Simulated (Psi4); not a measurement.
**Run report: BH₂O, energy and gradient calculation**

BH₂O, multiplicity 4, computed with PBE/cc-pVTZ, UKS (Psi4 1.11).

The geometry is that of the parent species in another charge or spin state. The geometry comes from this level: PBE0-D4/def2-TZVP.

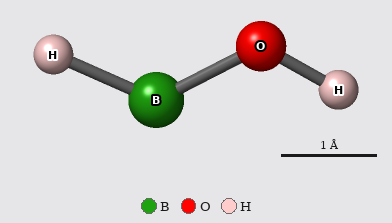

*The structure (ball-and-stick view, seen at a tilt).*

Bond lengths as drawn: B–H 1.20 Å, B–O 1.33 Å and H–O 0.96 Å.

## The input (bh2o.inp)
```
memory 1.6 GB

molecule {
  0 4
  B
  O 1 1.333089
  H 1 1.200741 2 120.96684
  H 2 0.961414 1 114.64972 3 -179.98679
  symmetry c1
}

set reference uks
set puream true
set e_convergence 1e-09
set d_convergence 1e-06
set scf_type pk
set dft_radial_points 99
set dft_spherical_points 590
set maxiter 100
set mom_start 5

result, w = gradient('pbe/cc-pVTZ', return_wfn=True)
```

Launched with:
```bash
psi4 -i bh2o.inp -o bh2o.out -n 1
```

## What the program printed
```
Psi4 1.11 release

gradient() will perform analytic gradient computation.

   => Loading Basis Set <=

    Name: CC-PVTZ
    Role: ORBITAL
    Keyword: BASIS

         ---------------------------------------------------------
                                   SCF
                              UKS Reference
                        1 Threads,   1525 MiB Core
         ---------------------------------------------------------

  ==> Geometry <==

    Molecular point group: c1
    Full point group: C1

    Geometry (in Angstrom), charge = 0, multiplicity = 4:

       Center              X                  Y                   Z               Mass
    ------------   -----------------  -----------------  -----------------  -----------------
         B           -0.000006996555    -0.005410363548    -0.773525632997    11.009305360000
         O           -0.000006996555    -0.005410363548     0.559563367003    15.994914619570
         H           -0.000006996555     1.024183301421    -1.391357191060     1.007825032230
         H            0.000194466101    -0.879215035361     0.960539967725     1.007825032230

  Running in c1 symmetry.

  Rotational constants: A =     11.74720  B =      1.13303  C =      1.03336 [cm^-1]
  Rotational constants: A = 352172.26800  B =  33967.34261  C =  30979.35510 [MHz]
  Nuclear repulsion =   25.941703372669032

  Charge       = 0
  Multiplicity = 4
  Electrons    = 15
  Nalpha       = 9
  Nbeta        = 6

  ==> Algorithm <==

  SCF Algorithm Type is PK.
  DIIS enabled.
  MOM enabled.
  Fractional occupation disabled.
  Guess Type is SAD.
  Energy threshold   = 1.00e-09
  Density threshold  = 1.00e-06
  Integral threshold = 1.00e-12

  ==> Primary Basis <==

  Basis Set: CC-PVTZ
    Blend: CC-PVTZ
    Number of shells: 32
    Number of basis functions: 88
    Number of Cartesian functions: 100
    Spherical Harmonics?: true
    Max angular momentum: 3

  ==> DFT Potential <==

   => LibXC <=

    Version 7.1.2

   => Composite Functional: PBE <=

    PBE GGA Exchange-Correlation Functional

    Deriv               =              1
    GGA                 =           TRUE
    Meta                =          FALSE

    Exchange Hybrid     =          FALSE
    MP2 Hybrid          =          FALSE

   => Exchange Functionals <=

    1.0000     XC_GGA_X_PBE

   => Correlation Functionals <=

    1.0000     XC_GGA_C_PBE

   => LibXC Density Thresholds  <==

    XC_GGA_C_PBE:  1.00E-12
    XC_GGA_X_PBE:  1.00E-15

   => Molecular Quadrature <=

    Radial Scheme          =       TREUTLER
    Pruning Scheme         =           NONE
    Nuclear Scheme         =       TREUTLER

    Blocking Scheme        =         OCTREE
    BS radius alpha        =              1
    Pruning alpha          =              1
    Radial Points          =             99
    Spherical Points       =            590
    Total Points           =         225664
    Total Blocks           =           1673
    Max Points             =            256
    Max Functions          =             88
    Weights Tolerance      =       1.00E-15

  ==> Integral Setup <==

  Using in-core PK algorithm.
   Calculation information:
      Number of atoms:                   4
      Number of AO shells:              32
      Number of primitives:             68
      Number of atomic orbitals:       100
      Number of basis functions:        88

      Integral cutoff                 1.00e-12
      Number of threads:                 1

  Performing in-core PK
  Using 15338972 doubles for integral storage.
  We computed 139514 shell quartets total.
  Whereas there are 139656 unique shell quartets.

  ==> DiskJK: Disk-Based J/K Matrices <==

    J tasked:                  Yes
    K tasked:                   No
    wK tasked:                  No
    Memory [MiB]:              620
    Schwarz Cutoff:          1E-12

  Cached 100.0% of DFT collocation blocks in 0.511 [GiB].

  Minimum eigenvalue in the overlap matrix is 1.3889496966E-03.
  Reciprocal condition number of the overlap matrix is 2.6135449211E-04.
    Using symmetric orthogonalization.

  ==> Pre-Iterations <==

  SCF Guess: Superposition of Atomic Densities via on-the-fly atomic UHF (no occupation information).

   -------------------------
    Irrep   Nso     Nmo
   -------------------------
     A         88      88
   -------------------------
    Total      88      88
   -------------------------

  ==> Iterations <==

                        Total Energy        Delta E     RMS |[F,P]|

   @UKS iter SAD:  -100.69300355416644   -1.00693e+02   0.00000e+00
   @UKS iter   1:  -100.71123616906506   -1.82326e-02   5.53124e-03 DIIS/ADIIS
   @UKS iter   2:  -100.22329309554263    4.87943e-01   8.95619e-03 DIIS/ADIIS
   @UKS iter   3:  -100.74409241456553   -5.20799e-01   5.76875e-03 DIIS/ADIIS
   @UKS iter   4:  -100.76953718375096   -2.54448e-02   5.12554e-03 DIIS/ADIIS
   @UKS iter   5:  -100.82274602564266   -5.32088e-02   3.27055e-03 DIIS/ADIIS/MOM
   @UKS iter   6:  -100.85011232205392   -2.73663e-02   2.03578e-03 DIIS/ADIIS/MOM
   @UKS iter   7:  -100.86336324395685   -1.32509e-02   9.36445e-04 DIIS/ADIIS/MOM
   @UKS iter   8:  -100.86531632289969   -1.95308e-03   8.38807e-04 DIIS/ADIIS/MOM
   @UKS iter   9:  -100.86785496823215   -2.53865e-03   1.88296e-04 DIIS/ADIIS/MOM
   @UKS iter  10:  -100.86463381315440    3.22116e-03   9.26026e-04 DIIS/ADIIS/MOM
   @UKS iter  11:  -100.86768644556858   -3.05263e-03   3.56822e-04 DIIS/ADIIS/MOM
   @UKS iter  12:  -100.86819405100130   -5.07605e-04   6.46505e-05 DIIS/MOM
   @UKS iter  13:  -100.86821102208170   -1.69711e-05   4.14443e-06 DIIS/MOM
   @UKS iter  14:  -100.86821075216631    2.69915e-07   9.45848e-06 DIIS/MOM
   @UKS iter  15:  -100.86821117048331   -4.18317e-07   2.87487e-06 DIIS/MOM
   @UKS iter  16:  -100.86821120863210   -3.81488e-08   1.89755e-07 DIIS/MOM
   @UKS iter  17:  -100.86821120880627   -1.74168e-10   4.95549e-08 DIIS/MOM
  Energy and wave function converged.

  ==> Post-Iterations <==

   Electrons on quadrature grid:
      Nalpha   =    9.0000000778 ; deviation = 7.785e-08
      Nbeta    =    6.0000000670 ; deviation = 6.701e-08
      Ntotal   =   15.0000001449 ; deviation = 1.449e-07

   @Spin Contamination Metric:   2.828088634E-03
   @S^2 Expected:                3.750000000E+00
   @S^2 Observed:                3.752828089E+00
   @S   Expected:                1.500000000E+00
   @S   Observed:                1.500000000E+00

    Orbital Energies [Eh]
    ---------------------

    Alpha Occupied:

       1A    -18.800462     2A     -6.552521     3A     -0.973441
       4A     -0.569789     5A     -0.476851     6A     -0.394926
       7A     -0.347302     8A     -0.173723     9A     -0.092211

    Alpha Virtual:

      10A     -0.000719    11A      0.063863    12A      0.092210
      13A      0.131974    14A      0.152470    15A      0.181233
      16A      0.288354    17A      0.309489    18A      0.321552
      19A      0.346158    20A      0.403455    21A      0.452370
      22A      0.506319    23A      0.545552    24A      0.581156
      25A      0.689245    26A      0.691847    27A      0.743004
      28A      0.835483    29A      0.887432    30A      0.962108
      31A      1.071877    32A      1.117930    33A      1.191237
      34A      1.210656    35A      1.323812    36A      1.332403
      37A      1.457624    38A      1.500588    39A      1.550209
      40A      1.630664    41A      1.660797    42A      1.699815
      43A      1.745321    44A      1.774570    45A      1.809579
      46A      1.937428    47A      1.962847    48A      2.015324
      49A      2.018533    50A      2.246031    51A      2.352044
      52A      2.386790    53A      2.439409    54A      2.663722
      55A      2.819143    56A      3.147338    57A      3.226414
      58A      3.265227    59A      3.333654    60A      3.418278
      61A      3.599892    62A      3.627795    63A      3.655157
      64A      3.694344    65A      3.810131    66A      3.942363
      67A      4.031832    68A      4.074085    69A      4.134316
      70A      4.226079    71A      4.397769    72A      4.553698
      73A      4.567059    74A      4.922936    75A      5.246073
      76A      5.347698    77A      5.511316    78A      5.621651
      79A      6.273767    80A      6.305426    81A      6.438445
      82A      6.497837    83A      6.515453    84A      6.592774
      85A      6.845262    86A      7.146311    87A      7.524653
      88A     11.260990

    Beta Occupied:

       1A    -18.791213     2A     -6.528104     3A     -0.955691
       4A     -0.530559     5A     -0.364720     7A     -0.319517

    Beta Virtual:

       6A     -0.352397     8A     -0.044510     9A      0.011078
      10A      0.014608    11A      0.125711    12A      0.132120
      13A      0.188298    14A      0.220001    15A      0.260866
      16A      0.329504    17A      0.372761    18A      0.387378
      19A      0.428088    20A      0.469427    21A      0.526570
      22A      0.529865    23A      0.600827    24A      0.602064
      25A      0.730041    26A      0.730943    27A      0.793545
      28A      0.886344    29A      0.965765    30A      1.032421
      31A      1.125791    32A      1.186534    33A      1.236770
      34A      1.276227    35A      1.400219    36A      1.415864
      37A      1.504208    38A      1.549777    39A      1.616396
      40A      1.696968    41A      1.798004    42A      1.804353
      43A      1.878704    44A      1.896755    45A      1.919693
      46A      2.002483    47A      2.057686    48A      2.080447
      49A      2.099403    50A      2.303980    51A      2.445297
      52A      2.445484    53A      2.493791    54A      2.733476
      55A      2.935519    56A      3.167550    57A      3.252738
      58A      3.393829    59A      3.454796    60A      3.468552
      61A      3.676134    62A      3.696945    63A      3.701980
      64A      3.792874    65A      3.877086    66A      4.026699
      67A      4.092723    68A      4.180547    69A      4.238540
      70A      4.294442    71A      4.490219    72A      4.599894
      73A      4.660223    74A      4.954218    75A      5.269372
      76A      5.373609    77A      5.533557    78A      5.643438
      79A      6.308579    80A      6.327616    81A      6.460703
      82A      6.522292    83A      6.545497    84A      6.619167
      85A      6.871233    86A      7.178797    87A      7.578275
      88A     11.283397

    Final Occupation by Irrep:
              A
    DOCC [     6 ]
    SOCC [     3 ]
    NA   [     9 ]
    NB   [     6 ]

  @UKS Final Energy:  -100.86821120880627

   => Energetics <=

    Nuclear Repulsion Energy =             25.9417033726690320
    One-Electron Energy =                -188.3026831110237254
    Two-Electron Energy =                  74.7144232250434328
    DFT Exchange-Correlation Energy =     -13.2216546954950065
    Empirical Dispersion Energy =           0.0000000000000000
    VV10 Nonlocal Energy =                  0.0000000000000000
    Total Energy =                       -100.8682112088062723

  UHF NO Occupations:
  HONO-2 :    7  A 1.0000000
  HONO-1 :    8  A 1.0000000
  HONO-0 :    9  A 1.0000000
  LUNO+0 :   10  A 0.0007647
  LUNO+1 :   11  A 0.0004413
  LUNO+2 :   12  A 0.0001875
  LUNO+3 :   13  A 0.0000197

Computation Completed

Properties will be evaluated at   0.000000,   0.000000,   0.000000 [a0]

Properties computed using the SCF density matrix

 Multipole Moments:

 ------------------------------------------------------------------------------------
     Multipole            Electronic (a.u.)      Nuclear  (a.u.)        Total (a.u.)
 ------------------------------------------------------------------------------------

 L = 1.  Multiply by 2.5417464519 to convert [e a0] to [Debye]
 Dipole X            :          0.0000090            0.0001824            0.0001914
 Dipole Y            :         -0.0402529            0.1410370            0.1007841
 Dipole Z            :         -0.0471853            0.3364876            0.2893023
 Magnitude           :                                                    0.3063548

 ------------------------------------------------------------------------------------

	total time  =         28 seconds =       0.47 minutes

         ------------------------------------------------------------
                                   SCF GRAD
         ------------------------------------------------------------

  ==> Geometry <==

    Molecular point group: c1
    Full point group: C1

    Geometry (in Angstrom), charge = 0, multiplicity = 4:

       Center              X                  Y                   Z               Mass
    ------------   -----------------  -----------------  -----------------  -----------------
         B           -0.000006996555    -0.005410363548    -0.773525632997    11.009305360000
         O           -0.000006996555    -0.005410363548     0.559563367003    15.994914619570
         H           -0.000006996555     1.024183301421    -1.391357191060     1.007825032230
         H            0.000194466101    -0.879215035361     0.960539967725     1.007825032230

  Nuclear repulsion =   25.941703372669032

  ==> Basis Set <==

  Basis Set: CC-PVTZ
    Blend: CC-PVTZ
    Number of shells: 32
    Number of basis functions: 88
    Number of Cartesian functions: 100
    Spherical Harmonics?: true
    Max angular momentum: 3

  ==> DirectJKGrad: Integral-Direct SCF Gradients <==

    Gradient:                    1
    J tasked:                  Yes
    K tasked:                   No
    wK tasked:                  No
    Integrals threads:           1
    Schwarz Cutoff:          1E-12

  ==> DFT Potential <==

   => LibXC <=

    Version 7.1.2

   => Composite Functional: PBE <=

    PBE GGA Exchange-Correlation Functional

    Deriv               =              1
    GGA                 =           TRUE
    Meta                =          FALSE

    Exchange Hybrid     =          FALSE
    MP2 Hybrid          =          FALSE

   => Exchange Functionals <=

    1.0000     XC_GGA_X_PBE

   => Correlation Functionals <=

    1.0000     XC_GGA_C_PBE

   => LibXC Density Thresholds  <==

    XC_GGA_C_PBE:  1.00E-12
    XC_GGA_X_PBE:  1.00E-15

   => Molecular Quadrature <=

    Radial Scheme          =       TREUTLER
    Pruning Scheme         =           NONE
    Nuclear Scheme         =       TREUTLER

    Blocking Scheme        =         OCTREE
    BS radius alpha        =              1
    Pruning alpha          =              1
    Radial Points          =             99
    Spherical Points       =            590
    Total Points           =         225664
    Total Blocks           =           1673
    Max Points             =            256
    Max Functions          =             88
    Weights Tolerance      =       1.00E-15

  -Total Gradient:
     Atom            X                  Y                   Z
    ------   -----------------  -----------------  -----------------
       1       -0.000004796329     0.090882117867     0.033371549829
       2       -0.000007376480    -0.017060413153    -0.038434512088
       3        0.000005829622    -0.076121289906     0.017176990813
       4        0.000006343047     0.002299091488    -0.012118632874

	total time  =         10 seconds =       0.17 minutes

    Psi4 run time: 0:00:37.89
```

## Summary

- outcome: converged
- total energy: −100.868211 hartree
- basis functions: 88
- largest force: 4.978 eV/Å
- ⟨S²⟩: 3.753
- dipole moment: 0.78 D
- hardware: 1 thread of Intel Xeon @ 2.70GHz, 189 GiB of memory available, shared host
- wall time: 40 s
- peak memory: 0.87 GiB

The record of the run, not the program, notes: occupations held by overlap or a lasting level shift; may not be the lowest state.
